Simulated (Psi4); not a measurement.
# HfHCl3O (SMILES Cl[Hf](Cl)(Cl)O) at M06-L/def2-SVP (core potential)

What is the energy change on altering one bond length of HfHCl3O at M06-L/def2-SVP (core potential)? 

The calculation is run with Psi4 1.11.

19 further runs of the same task are left out: 19 that didn't finish. Runs told in other sessions of the task aren't counted.

## (1) The structure to begin with

The species is HfHCl3O (6 atoms), meant as a singlet with charge 0. SMILES: `Cl[Hf](Cl)(Cl)O`. Geometry: relaxed at PBE0-D4/def2-TZVP.

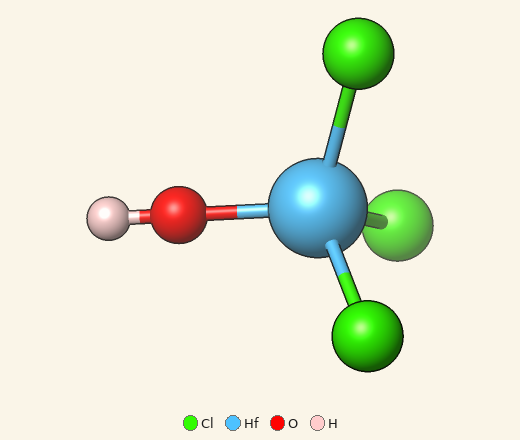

Viewed from a chosen angle; chlorine green, hafnium blue, oxygen red, hydrogen pink.

## (2) A single-point energy at M06-L/def2-SVP (core potential)

Input file cl3hhfo.xyz:

```xyz
6
Cl3HHfO
Cl     0.876760    -0.101050    -2.336560
Hf    -0.022850    -0.350510    -0.194310
Cl    -2.262380    -0.999350    -0.349730
Cl     1.185990    -1.965090     0.985740
O      0.084060     1.291990     0.717110
H      0.138420     2.124020     1.177740
```

Input file cl3hhfo_ase.py:

```python
import numpy as np
from ase.calculators.psi4 import Psi4
from ase.io import read

mol = read('cl3hhfo.xyz')
calc = Psi4(atoms=mol, method='m06-l', basis='def2-SVP', memory='2200MB', num_threads=1, charge=0, multiplicity=1, label='calc', reference='rks')
calc.psi4.set_options({'puream': True, 'e_convergence': 1e-09, 'd_convergence': 1e-08, 'scf_type': 'pk', 'dft_radial_points': 99, 'dft_spherical_points': 590})
mol.calc = calc

print(f'energy: {mol.get_potential_energy():.6f} eV')
```

On the command line:

```console
$ python cl3hhfo_ase.py
```

calc.dat:

```text
[...]
    !!!  WARNING: ECP capability is in beta. Please check occupations closely.  !!!
[...]
  Running in c1 symmetry.
[...]
  Nuclear repulsion =  361.304236897644159
[...]
  Multiplicity = 1
[...]
  Nalpha       = 36
  Nbeta        = 36
[...]
    Number of basis functions: 105
[...]
   @RKS iter   1: -1504.04494148533399   -3.66657e-01   7.76512e-03 ADIIS/DIIS
[...]
   @RKS iter  12: -1504.30833578407260   -8.64020e-12   9.70472e-09 DIIS
[...]
    Orbital Energies [Eh]
    ---------------------
    Doubly Occupied:
       1A   -101.137671     2A   -101.137640     3A   -101.137598
       4A    -19.008072     5A     -9.408007     6A     -9.407986
       7A     -9.407947     8A     -7.115547     9A     -7.115525
      10A     -7.115487    11A     -7.112870    12A     -7.112847
      13A     -7.112807    14A     -7.112617    15A     -7.112600
      16A     -7.112559    17A     -2.474127    18A     -1.344999
      19A     -1.335840    20A     -1.335839    21A     -0.967790
      22A     -0.780295    23A     -0.771890    24A     -0.771860
      25A     -0.513436    26A     -0.367649    27A     -0.360481
      28A     -0.360464    29A     -0.345678    30A     -0.345676
      31A     -0.323281    32A     -0.323272    33A     -0.319971
      34A     -0.306642    35A     -0.306629    36A     -0.303386
[...]
  @RKS Final Energy: -1504.30833578407260
   => Energetics <=
    Nuclear Repulsion Energy =            361.3042368976441594
    One-Electron Energy =               -2810.9144222082168199
    Two-Electron Energy =                1045.1746503417334679
    DFT Exchange-Correlation Energy =     -99.8728008152331910
    Empirical Dispersion Energy =           0.0000000000000000
    VV10 Nonlocal Energy =                  0.0000000000000000
    Total Energy =                      -1504.3083357840725967
[...]
 Multipole Moments:
 ------------------------------------------------------------------------------------
     Multipole            Electronic (a.u.)      Nuclear  (a.u.)        Total (a.u.)
 ------------------------------------------------------------------------------------
 L = 1.  Multiply by 2.5417464519 to convert [e a0] to [Debye]
 Dipole X            :          1.1378943           -1.0679408            0.0699535
 Dipole Y            :         17.4885608          -16.4137509            1.0748099
 Dipole Z            :          9.7057557           -9.1107516            0.5950041
 Magnitude           :                                                    1.2305038
[...]
```

On the terminal:

```text
energy: -40934.314825 eV
```

Run time: 19 s. Hardware: 1 thread of Intel Xeon 6975P-C (Granite Rapids), shared host; peak memory 1 GiB.

## (3) The distorted shape

Input file cl3hhfo.in:

```
memory 2200 mb

molecule geom {
  0 1
  Cl     1.011720    -0.063626    -2.657942
  Hf    -0.022850    -0.350510    -0.194310
  Cl    -2.262380    -0.999350    -0.349730
  Cl     1.185990    -1.965090     0.985740
  O      0.084060     1.291990     0.717110
  H      0.138420     2.124020     1.177740
  units angstrom
  symmetry c1
  no_reorient
  no_com
}

set basis def2-SVP
set puream true
set e_convergence 1e-09
set d_convergence 1e-08
set scf_type pk
set dft_radial_points 99
set dft_spherical_points 590

result, w = energy('m06-l', return_wfn=True)
oeprop(w, 'MULLIKEN_CHARGES', 'QUADRUPOLE', 'DIPOLE', title='M06-L')
```

On the command line:

```console
$ psi4 -i cl3hhfo.in -o cl3hhfo.out -n 1
```

cl3hhfo.out:

```text
[...]
    !!!  WARNING: ECP capability is in beta. Please check occupations closely.  !!!
[...]
  Running in c1 symmetry.
[...]
  Nuclear repulsion =  347.778877712656765
[...]
  Multiplicity = 1
[...]
  Nalpha       = 36
  Nbeta        = 36
[...]
    Number of basis functions: 105
[...]
   @RKS iter   1: -1504.00070125035791   -4.68638e-01   7.96675e-03 ADIIS/DIIS
[...]
   @RKS iter  13: -1504.28795881422184   -7.04858e-12   5.56969e-09 DIIS
[...]
  @RKS Final Energy: -1504.28795881422184
   => Energetics <=
    Nuclear Repulsion Energy =            347.7788777126567652
    One-Electron Energy =               -2783.7748098474248764
    Two-Electron Energy =                1031.5108325508308553
    DFT Exchange-Correlation Energy =     -99.8028592302843265
    Empirical Dispersion Energy =           0.0000000000000000
    VV10 Nonlocal Energy =                  0.0000000000000000
    Total Energy =                      -1504.2879588142218381
[...]
 Multipole Moments:
 ------------------------------------------------------------------------------------
     Multipole            Electronic (a.u.)      Nuclear  (a.u.)        Total (a.u.)
 ------------------------------------------------------------------------------------
 L = 1.  Multiply by 2.5417464519 to convert [e a0] to [Debye]
 Dipole X            :          0.8392859           -1.0633300           -0.2240441
 Dipole Y            :         82.6469453          -81.6802030            0.9667423
 Dipole Z            :         57.5717657          -56.2948355            1.2769303
 Magnitude           :                                                    1.6172005
 L = 2.  Multiply by 1.3450342976 to convert [e a0^2] to [Debye ang]
 Quadrupole XX       :       -511.8043125          458.5485559          -53.2557566
 Quadrupole XY       :          3.9931257           -3.6414667            0.3516590
[...]
  Mulliken Charges: (a.u.)
   Center  Symbol    Alpha    Beta     Spin     Total
       1    CL     8.71494  8.71494  0.00000 -0.42988
       2    HF     5.37839  5.37839  0.00000  1.24323
       3    CL     8.65231  8.65231  0.00000 -0.30462
       4    CL     8.65231  8.65231  0.00000 -0.30462
       5     O     4.21710  4.21710  0.00000 -0.43421
       6     H     0.38495  0.38495  0.00000  0.23010
   Total alpha = 36.00000, Total beta = 36.00000, Total charge = -0.00000
    Psi4 run time: 0:00:18.45
```

It took 20 s on 1 thread of Intel Xeon 6975P-C (Granite Rapids), shared host; peak memory 1 GiB.

## (4) Results

At M06-L/def2-SVP (core potential):

| quantity | value |
| --- | --- |
| first shape: total energy | -1504.30834 Eh |
| first shape: dipole moment | 3.13 D |
| first shape: HOMO energy | -8.26 eV |
| first shape: LUMO energy | -2.01 eV |
| first shape: HOMO–LUMO gap | 6.25 eV |
| distorted shape: total energy | -1504.28796 Eh |
| distorted shape: dipole moment | 4.11 D |
| distorted shape: HOMO energy | -7.34 eV |
| distorted shape: LUMO energy | -2.63 eV |
| distorted shape: HOMO–LUMO gap | 4.72 eV |
| energy change with the Cl1–Hf2 bond stretched from 2.337 to 2.687 Å | 0.554 eV |

**Reading.** With the Cl1–Hf2 bond stretched from 2.337 to 2.687 Å the energy rises by 0.55 eV (53.5 kJ/mol). The first shape isn't relaxed at this level, so the change isn't measured from a minimum.
